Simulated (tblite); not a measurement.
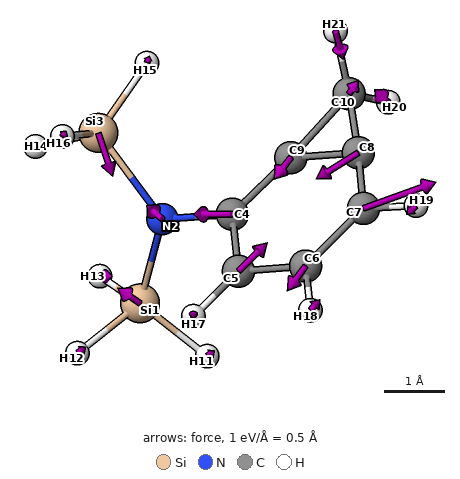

Starting geometry of C$_{7}$H$_{11}$NSi$_{2}$ with the computed forces as purple arrows. Style: ball-and-stick. Shown at a tilt.

The calculation used GFN2-xTB geometry optimisation, gas phase (tblite). 

### What follows when this structure is relaxed?

It isn't relaxed: the largest force vector, on C7, is 2.84 eV/Å. The final displacements have little in common with the starting forces (cosine between the two patterns 0.11). The largest moves after the best rigid fit, 1.76 Å, are those of H15 and H16. By element the largest moves are H 1.76 Å, C 1.04 Å, Si 1.02 Å, N 0.09 Å. Among the contacts that change: N2–Si3 1.803 → 1.753 Å, N2–C4 1.429 → 1.386 Å, C10–H21 1.125 → 1.085 Å, Si1–H13 1.495 → 1.458 Å. Bond angles that change, for instance: C6–C7–C8 122.5° → 112.0°, C5–C4–C9 120.6° → 111.2°, C7–C8–C9 115.8° → 125.0°. Among other motions, torsion angles change about N2–C4 by about 60°, Si1–N2 by about 40°. After 157 geometry steps the energy has fallen by 17.1 kcal/mol.
